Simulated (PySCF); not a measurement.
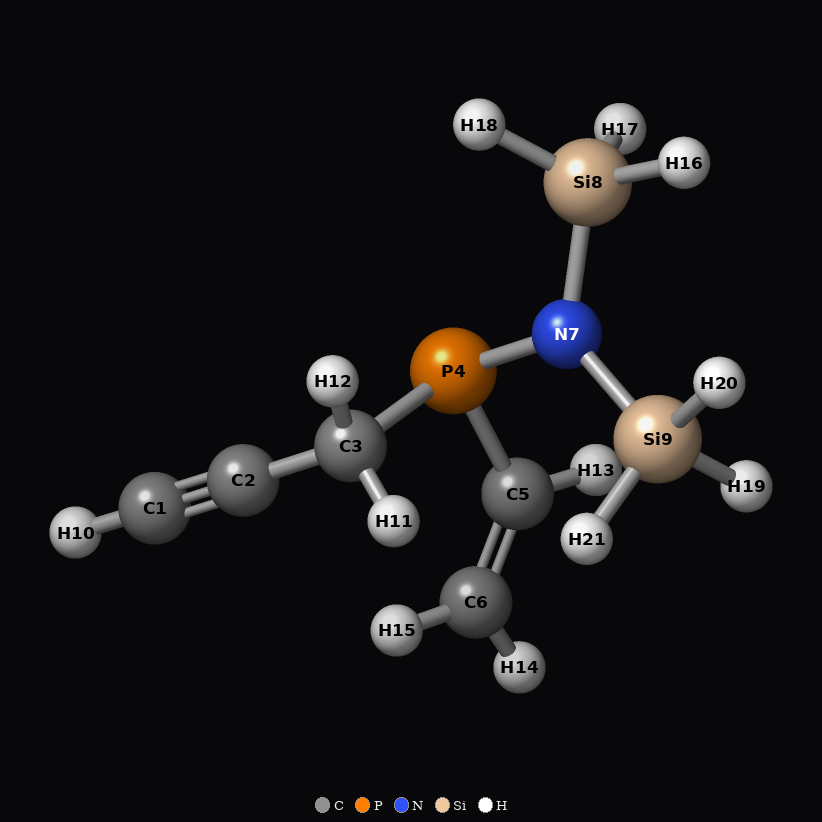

The geometry was computed by an optimisation with PBE0-D3(BJ)/def2-SVP. No frequency run is at hand to confirm it as a minimum. Properties computed with delta-SCF UKS SCAN, pcX-2 on the ionised atom, pcseg-1 elsewhere, spin-free X2C (PySCF 2.14.0).

Give the core-electron binding energies (to vacuum; p and d levels without spin–orbit splitting) of C1 1s, C2 1s, C3 1s, P4 1s, P4 2p, C5 1s, C6 1s, N7 1s, Si8 1s, Si8 2p.

```csv
atom,level,binding energy (eV)
C1,1s,290.0
C2,1s,290.6
C3,1s,291.1
P4,1s,2150.4
P4,2p,137.0
C5,1s,290.3
C6,1s,290.1
N7,1s,403.9
Si8,1s,1846.8
Si8,2p,107.2
```

The PySCF run behind this (21 atoms in its input) took 3.1 min (wall time) on one thread of Arm Neoverse V2, with a peak memory of 0.58 GiB. The host was shared with other jobs.
